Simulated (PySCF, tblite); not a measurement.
# C6H11GeNO: geometry, infrared bands and NMR shifts

Wanted: the infrared bands and NMR shifts of C6H11GeNO (`C[C@@]1(C#N)CC[CH2][GeH2][O]1`), by calculation.

Computed with tblite 0.8.0 and PySCF 2.14.0, with density-fitted response routines of our own, on a single molecule in the gas phase. Atoms are numbered from 0 throughout.

### Step 1. Starting geometry

20 atoms, charge 0, multiplicity 1; geometry from: force field or distance geometry start.

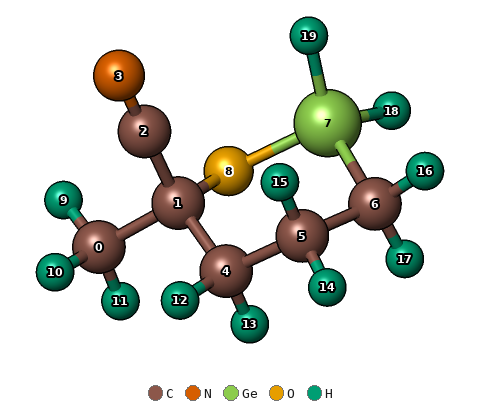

The starting geometry (carbon brown, nitrogen orange, germanium green, oxygen amber, hydrogen teal), atoms numbered.

### Step 2. Relaxing the molecule with GFN2-xTB

What the job is given:

```
{"job": {"kind": "relax", "xc": "GFN2-xTB", "basis": "xTB"}, "charge": 0, "multiplicity": 1}
C      2.473800    -0.309000     0.282200
C      0.981400     0.110200     0.314300
C      0.960200     1.553300     0.626600
N      0.922400     2.697600     0.848400
C      0.363100    -0.202200    -1.068400
C     -1.093300     0.281500    -1.255800
C     -2.052200    -0.459300    -0.342900
Ge    -1.386600    -0.345600     1.479700
O      0.392400    -0.646700     1.374300
H      2.945700    -0.115400     1.269900
H      3.016100     0.257300    -0.500300
H      2.552900    -1.395100     0.065400
H      0.971400     0.292000    -1.854700
H      0.409900    -1.296500    -1.270000
H     -1.400900     0.118600    -2.304700
H     -1.161200     1.376300    -1.052300
H     -3.064600    -0.008200    -0.394800
H     -2.112400    -1.536300    -0.637500
H     -2.066300    -1.428400     2.364100
H     -1.656900     1.066600     2.053300
```

Launch:

```
> OMP_NUM_THREADS=1 python probes_run.py task.json out
```

The driver reads the jobs from task.json and runs them one after another.

Standard output:

```text
step      E/eV     max force
  0    -744.00844    2.821
  1    -743.96203    8.114
  2    -744.16728    0.552
  3    -744.19500    0.584
  4    -744.23676    0.409
  5    -744.24662    0.383
  6    -744.26501    0.333
  7    -744.27561    0.360
  8    -744.29100    0.253
  9    -744.30131    0.205
 10    -744.30978    0.184
 11    -744.31552    0.158
 12    -744.32035    0.181
 13    -744.32323    0.115
 14    -744.32467    0.077
 15    -744.32569    0.067
 16    -744.32698    0.095
 17    -744.32856    0.132
 18    -744.33010    0.127
 19    -744.33135    0.089
 20    -744.33249    0.078
 21    -744.33371    0.085
 22    -744.33493    0.099
 23    -744.33582    0.080
 24    -744.33637    0.057
 25    -744.33679    0.057
 26    -744.33721    0.061
 27    -744.33757    0.050
 28    -744.33785    0.037
 29    -744.33810    0.045
 30    -744.33836    0.040
 31    -744.33863    0.041
 32    -744.33889    0.045
 33    -744.33915    0.046
 34    -744.33942    0.052
 35    -744.33969    0.041
 36    -744.33989    0.038
 37    -744.34006    0.035
 38    -744.34025    0.036
 39    -744.34047    0.039
 40    -744.34069    0.033
 41    -744.34085    0.024
 42    -744.34099    0.026
 43    -744.34113    0.031
 44    -744.34125    0.027
 45    -744.34135    0.022
 46    -744.34144    0.020
 47    -744.34153    0.026
 48    -744.34163    0.026
 49    -744.34171    0.018
 50    -744.34177    0.018
 51    -744.34182    0.018
 52    -744.34186    0.016
 53    -744.34191    0.019
 54    -744.34196    0.018
 55    -744.34202    0.021
 56    -744.34208    0.018
 57    -744.34213    0.014
 58    -744.34216    0.012
 59    -744.34219    0.014
 60    -744.34222    0.012
 61    -744.34224    0.009
```

Step by step: (not every step is listed) (the energy doesn't fall at every step)

| step | energy from step 0 (eV) | largest force (eV/Å) |
| --- | --- | --- |
| 0 | 0.0000 | 2.8210 |
| 1 | 0.0464 | 8.1141 |
| 2 | -0.1588 | 0.5523 |
| 3 | -0.1866 | 0.5844 |
| 4 | -0.2283 | 0.4087 |
| 5 | -0.2382 | 0.3834 |
| 6 | -0.2566 | 0.3330 |
| 7 | -0.2672 | 0.3605 |
| 8 | -0.2826 | 0.2532 |
| 12 | -0.3119 | 0.1805 |
| 16 | -0.3185 | 0.0949 |
| 20 | -0.3241 | 0.0782 |
| 24 | -0.3279 | 0.0568 |
| 28 | -0.3294 | 0.0365 |
| 32 | -0.3305 | 0.0446 |
| 36 | -0.3315 | 0.0380 |
| 40 | -0.3323 | 0.0326 |
| 44 | -0.3328 | 0.0274 |
| 48 | -0.3332 | 0.0263 |
| 52 | -0.3334 | 0.0164 |
| 56 | -0.3336 | 0.0179 |
| 57 | -0.3337 | 0.0136 |
| 58 | -0.3337 | 0.0121 |
| 59 | -0.3338 | 0.0139 |
| 60 | -0.3338 | 0.0116 |
| 61 | -0.3338 | 0.0094 |

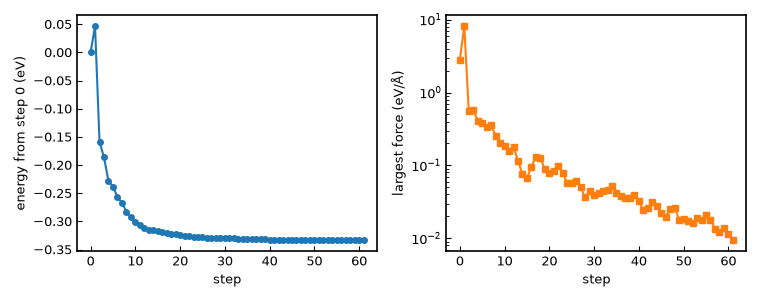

Energy and force, step by step.

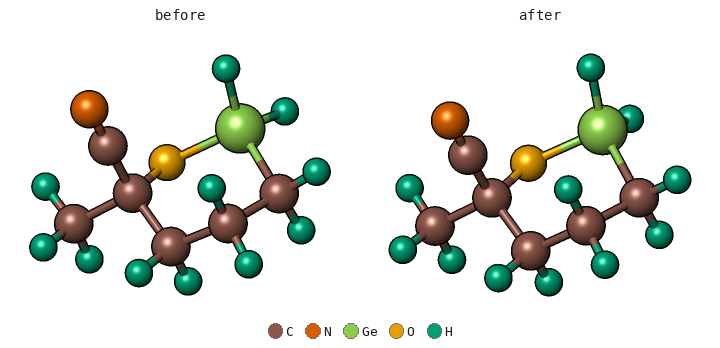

Before and after, at one scale.

Distances of close pairs at the start and the end, largest changes first:

| bond | before (Å) | after (Å) | change (Å) |
| --- | --- | --- | --- |
| Ge7–H18 | 1.555 | 1.500 | -0.054 |
| C6–Ge7 | 1.944 | 1.986 | +0.042 |
| Ge7–O8 | 1.807 | 1.769 | -0.038 |
| Ge7–H19 | 1.548 | 1.513 | -0.035 |
| C6–H17 | 1.118 | 1.093 | -0.026 |
| C0–H9 | 1.112 | 1.088 | -0.024 |
| C0–H11 | 1.110 | 1.087 | -0.023 |
| C2–N3 | 1.166 | 1.144 | -0.023 |

The final coordinates are the input of the step that follows.

### Step 3. Harmonic vibrations with GFN2-xTB

What the job is given:

```
{"job": {"kind": "ir", "xc": "GFN2-xTB", "basis": "xTB"}, "charge": 0, "multiplicity": 1}
C      2.444058    -0.341899     0.324142
C      0.982801     0.124387     0.276309
C      0.960083     1.566843     0.474091
N      0.915808     2.696246     0.648288
C      0.355788    -0.189697    -1.096668
C     -1.076669     0.325990    -1.241772
C     -2.065583    -0.448175    -0.368743
Ge    -1.451336    -0.356752     1.517393
O      0.301550    -0.514522     1.338812
H      2.852106    -0.149788     1.313752
H      3.039558     0.184601    -0.418009
H      2.484832    -1.411384     0.132712
H      0.985078     0.260938    -1.867645
H      0.369463    -1.275150    -1.225581
H     -1.375928     0.240458    -2.290684
H     -1.104162     1.388142    -0.979642
H     -3.067578    -0.040432    -0.492012
H     -2.094233    -1.493499    -0.685150
H     -1.710911    -1.514894     2.434738
H     -1.749873     0.959266     2.202635
```

Standard output:

```text
mode    cm-1     km/mol
  1      60.4      4.01
  2      99.6      1.28
  3     158.2      4.63
  4     169.2      4.25
  5     191.0      4.44
  6     236.5      4.59
  7     264.9      4.65
  8     276.5      1.02
  9     331.7      0.26
 10     386.8      5.63
 11     421.3     31.20
 12     468.6     19.94
 13     516.1     41.64
 14     562.1     17.48
 15     580.6     29.40
 16     598.7      5.62
 17     631.6     39.02
 18     662.2    211.86
 19     740.6     24.33
 20     772.9     68.16
 21     803.5    208.99
 22     880.7      4.59
 23     919.2     23.09
 24     951.2     37.96
 25     968.7      2.66
 26     990.1      8.55
 27    1061.6     12.83
 28    1096.3     23.85
 29    1111.3     13.53
 30    1153.3     10.60
 31    1179.5     58.29
 32    1206.3      1.28
 33    1253.9     17.30
 34    1270.9      2.12
 35    1331.6      2.20
 36    1347.6      2.84
 37    1393.0      6.22
 38    1447.5      2.16
 39    1461.8      0.66
 40    1469.4      3.22
 41    1486.0      4.23
 42    1491.8      2.08
 43    1895.1    285.02
 44    2009.0    431.49
 45    2398.1    118.06
 46    2941.4     31.08
 47    2949.5     33.12
 48    2959.3     12.78
 49    2967.8     64.78
 50    2977.4     40.90
 51    2993.0     29.21
 52    3035.1     23.06
 53    3039.7     21.81
 54    3044.8     12.62
```

The strongest bands and the atoms that carry them (share of the mass-weighted mode):

| cm⁻¹ | km/mol | atoms |
| --- | --- | --- |
| 662 | 211.9 | H18 40 %, H19 33 % |
| 773 | 68.2 | H16 27 %, C6 24 %, H17 18 % |
| 804 | 209.0 | H19 47 %, H18 47 % |
| 1180 | 58.3 | H16 26 %, C1 22 % |
| 1895 | 285.0 | H19 91 % |
| 2009 | 431.5 | H18 91 % |
| 2398 | 118.1 | C2 59 %, N3 40 % |
| 2968 | 64.8 | H13 74 %, H15 13 % |

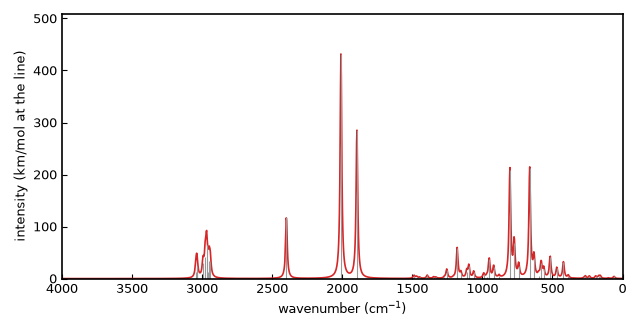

The infrared spectrum from these modes, unscaled. Lines are broadened to a width of 14 cm⁻¹ (Lorentzian).

### Step 4. Shielding tensors: PBE0/pcSseg-1

Same as in step 3 but for these lines:

```diff
@@ -1,2 +1,2 @@
-{"job": {"kind": "ir", "xc": "GFN2-xTB", "basis": "xTB"}, "charge": 0, "multiplicity": 1}
+{"job": {"kind": "nmr", "xc": "PBE0", "basis": "pcSseg-1"}, "charge": 0, "multiplicity": 1}
 C      2.444058    -0.341899     0.324142
```

Level: GIAO PBE0/pcSseg-1 NMR shielding, non-relativistic, gas phase.

Standard output:

```text
coarse grid: 75992 points
cycle   1  E = -2441.1090400185  dE =  5.402e-01  |g| = 1.183e+00  |ddm| = 4.136e+00
cycle   2  E = -2440.8097194677  dE =  2.993e-01  |g| = 1.706e+00  |ddm| = 2.020e+00
cycle   3  E = -2441.2638378592  dE = -4.541e-01  |g| = 3.454e-01  |ddm| = 1.516e+00
cycle   4  E = -2441.2842147256  dE = -2.038e-02  |g| = 1.194e-01  |ddm| = 2.841e-01
cycle   5  E = -2441.2862280268  dE = -2.013e-03  |g| = 6.131e-02  |ddm| = 1.166e-01
cycle   6  E = -2441.2869635931  dE = -7.356e-04  |g| = 6.798e-03  |ddm| = 4.912e-02
cycle   7  E = -2441.2869718530  dE = -8.260e-06  |g| = 2.269e-03  |ddm| = 8.476e-03
final grid: 161584 points
cycle   8  E = -2441.2869785708  dE =  5.879e-07  |g| = 2.850e-03  |ddm| = 5.426e-03
cycle   9  E = -2441.2869767280  dE =  1.843e-06  |g| = 4.013e-03  |ddm| = 6.024e-03
cycle  10  E = -2441.2869804576  dE = -3.730e-06  |g| = 6.821e-04  |ddm| = 3.536e-03
cycle  11  E = -2441.2869805529  dE = -9.536e-08  |g| = 1.283e-04  |ddm| = 5.570e-04
cycle  12  E = -2441.2869805565  dE = -3.577e-09  |g| = 2.278e-05  |ddm| = 1.104e-04
cycle  13  E = -2441.2869805566  dE = -9.322e-11  |g| = 5.161e-06  |ddm| = 2.244e-05
converged SCF energy = -2441.2869805566

GIAO shielding tensors (ppm)
atom      isotropic    diamagn.    paramagn.     s11        s22        s33       span
  0 C      152.905     244.858     -91.952    129.958    142.390    186.368     56.410
  1 C      117.014     241.317    -124.303     99.576    110.177    141.288     41.712
  2 C       61.322     264.241    -202.919    -57.665    -53.764    295.396    353.061
  3 N      -37.920     340.979    -378.899   -193.177   -182.616    262.032    455.209
  4 C      142.791     248.996    -106.205    130.073    141.151    157.149     27.076
  5 C      162.182     247.963     -85.781    157.885    161.444    167.216      9.331
  6 C      170.888     251.211     -80.322    162.644    167.972    182.049     19.404
  7 Ge    1361.870    2755.670   -1393.801   1284.141   1305.493   1495.975    211.834
  8 O      280.837     403.229    -122.392    220.109    293.145    329.258    109.149
  9 H       29.747      28.386       1.361     25.990     27.601     35.651      9.661
 10 H       30.408      28.744       1.664     26.643     27.899     36.682     10.040
 11 H       30.142      29.366       0.776     26.354     28.398     35.675      9.321
 12 H       30.000      32.138      -2.137     25.172     29.325     35.504     10.332
 13 H       30.174      32.671      -2.497     26.435     29.786     34.303      7.868
 14 H       29.542      30.015      -0.473     23.425     27.727     37.475     14.050
 15 H       29.213      32.174      -2.961     26.089     27.966     33.583      7.494
 16 H       30.609      29.332       1.277     25.793     27.347     38.688     12.895
 17 H       30.444      30.513      -0.068     26.162     27.997     37.174     11.012
 18 H       26.803      28.711      -1.908     19.842     21.663     38.903     19.061
 19 H       26.218      29.097      -2.878     19.827     21.905     36.923     17.096
```

Run time: 2.1 min. Hardware: 1 thread of Arm Neoverse N1, shared host; peak memory 1.1 GiB.

Shifts follow as δ = σ(reference) − σ, with reference shieldings (ppm) from runs at the same level and on the same kind of geometry: 1H TMS 31.72, 13C TMS 186.9, 15N NH3 267.7, 17O H2O 336.1, 73Ge GeMe4 1331. The references are single molecules in the gas phase, so shifts against H2O, NH3, PH3, H3PO4 or CFCl3 are not on the usual liquid scales and can be off by tens of ppm. Atoms listed in one row are averaged.

| atoms | environment | σ (ppm) | δ (ppm) |
| --- | --- | --- | --- |
| C2 | nitrile carbon | 61.3 | 125.6 |
| C1 | fully substituted sp3 carbon bonded to O, α to a nitrile | 117.0 | 69.9 |
| C4 | sp3 CH2 in a ring | 142.8 | 44.1 |
| C0 | methyl carbon | 152.9 | 34.0 |
| C5 | sp3 CH2 in a ring | 162.2 | 24.7 |
| C6 | sp3 CH2 bonded to Ge | 170.9 | 16.0 |
| H19 | hydrogen on a germanium bonded to C, O, in a 6-membered ring | 26.22 | 5.50 |
| H18 | hydrogen on a germanium bonded to C, O, in a 6-membered ring | 26.80 | 4.91 |
| H15 | hydrogen on an sp3 CH2 in a ring | 29.21 | 2.50 |
| H14 | hydrogen on an sp3 CH2 in a ring | 29.54 | 2.17 |
| H12 | hydrogen on an sp3 CH2 in a ring | 30.00 | 1.72 |
| H9, H10, H11 | hydrogen on a methyl carbon | 30.10 | 1.62 |
| H13 | hydrogen on an sp3 CH2 in a ring | 30.17 | 1.54 |
| H17 | hydrogen on an sp3 CH2 bonded to Ge | 30.44 | 1.27 |
| H16 | hydrogen on an sp3 CH2 bonded to Ge | 30.61 | 1.11 |
| N3 | nitrile nitrogen | -37.9 | 305.6 |
| Ge7 | germanium bonded to C, O, 2 H, in a 6-membered ring | 1362 | -31 |
| O8 | oxygen bonded to C, Ge, in a 6-membered ring | 280.8 | 55.2 |

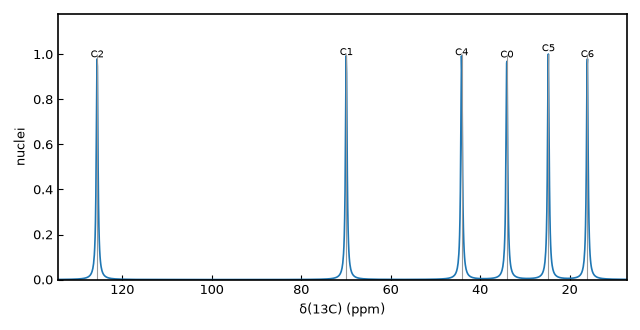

13C lines at the computed shifts, without couplings. Lines are broadened to a width of 0.44 ppm (Lorentzian).

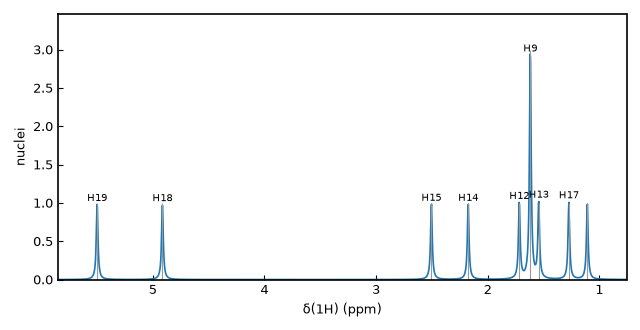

1H lines at the computed shifts, without couplings. Lines are broadened to a width of 0.02 ppm (Lorentzian).

The run also stored atomic charges by several schemes (e):

| atoms | Mulliken | IAO | Hirshfeld | ESP fit |
| --- | --- | --- | --- | --- |
| C0 | -0.12 | -0.41 | -0.12 | -0.66 |
| C1 | -0.18 | 0.20 | 0.10 | 0.38 |
| C2 | 0.18 | 0.12 | 0.08 | 0.37 |
| N3 | -0.25 | -0.24 | -0.22 | -0.48 |
| C4 | -0.10 | -0.27 | -0.07 | -0.33 |
| C5 | -0.23 | -0.25 | -0.07 | 0.07 |
| C6 | -0.48 | -0.51 | -0.15 | -0.34 |
| Ge7 | 0.69 | 0.84 | 0.41 | 0.48 |
| O8 | -0.69 | -0.61 | -0.23 | -0.45 |

Mulliken charges:

C0 -0.12; C1 -0.18; C2 0.18; N3 -0.25; C4 -0.10; C5 -0.23; C6 -0.48; Ge7 0.69; O8 -0.69; H9 0.14; H10 0.12; H11 0.12; H12 0.13; H13 0.13; H14 0.13; H15 0.14; H16 0.15; H17 0.14; H18 -0.01; H19 0.00

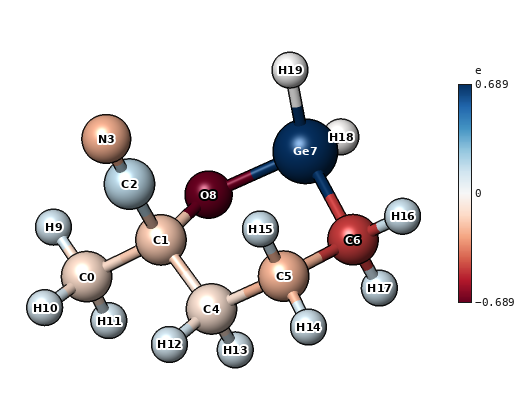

Mulliken charges, as colours on the atoms.

Mayer bond orders: C0–C1 1.04, C1–C2 0.90, C2–N3 3.03, C1–C4 0.98, C4–C5 1.03, C5–C6 1.02, C6–Ge7 0.94, Ge7–O8 0.77, O8–C1 0.90.

Ring of atoms C1, C4, C5, C6, Ge7, O8: NICS(0) -2.1, NICS(1) -1.5, NICS(1)zz 4.1 ppm (means of both faces).

Orbitals, density, ELF and potential are computed afterwards from the orbital file.

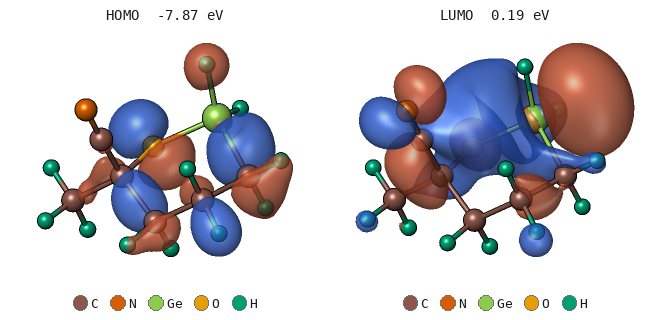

PBE0/pcSseg-1 orbitals near the gap, drawn at the value that encloses 70 % of each; the two colours are the two signs.

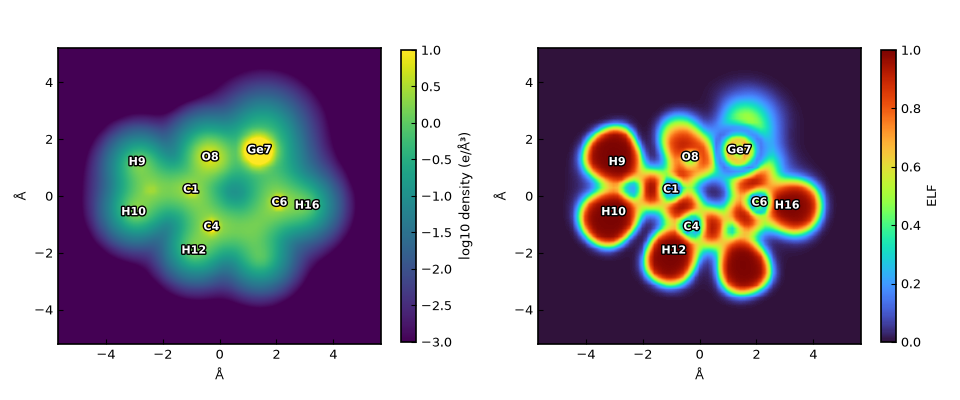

Density (left) and ELF (right) in a plane through or near 9 of the atoms.

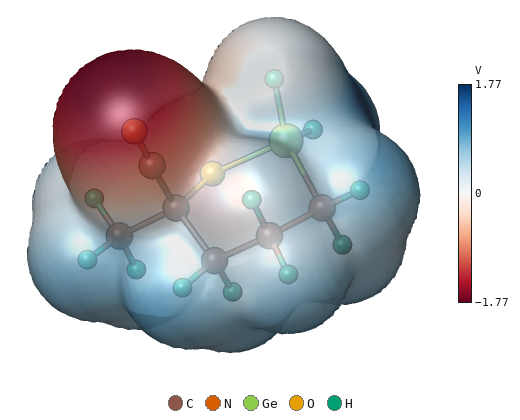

Electrostatic potential on the surface of density 0.002 e/bohr³; red is low, blue high. It runs from -1.77 V near N3 to 1.31 V near Ge7.

### Step 5. Results

| quantity | value |
| --- | --- |
| strongest single infrared mode (GFN2-xTB) | 2009 cm⁻¹, 431 km/mol |
| zero-point energy (GFN2-xTB) | 96.7 kcal/mol |
| 13C shifts against TMS (PBE0/pcSseg-1) | 125.6, 69.9, 44.1, 34.0, 24.7, 16.0 ppm |
| 1H shifts against TMS (PBE0/pcSseg-1, means over atoms taken as alike) | 5.50, 4.91, 2.50, 2.17, 1.72, 1.62, 1.54, 1.27, 1.11 ppm |
| 15N shifts against NH3 (PBE0/pcSseg-1) | 305.6 ppm |
| 73Ge shifts against GeMe4 (PBE0/pcSseg-1) | -31 ppm |
| 17O shifts against H2O (PBE0/pcSseg-1) | 55.2 ppm |
| surface potential, least and greatest | -1.77 V and 1.31 V |

In words: Over 61 steps the energy fell by 0.334 eV; of the close pairs, Ge7–H18 changed most, 1.555 to 1.500 Å. No mode is imaginary among the 54: a minimum at this level. The strongest single mode, at 2009 cm⁻¹, moves mainly H18. Unscaled tight-binding wavenumbers are off by several per cent, some by more. Its intensities can rank the bands wrongly. The most deshielded carbon is C2 (nitrile carbon), at 125.6 ppm: typical of a nitrile. At PBE0/pcSseg-1: The largest span, 455 ppm, is at N3, where the paramagnetic term is -379 ppm. Spin-orbit coupling is left out, which matters for shieldings and couplings at and beside the heavy atoms.
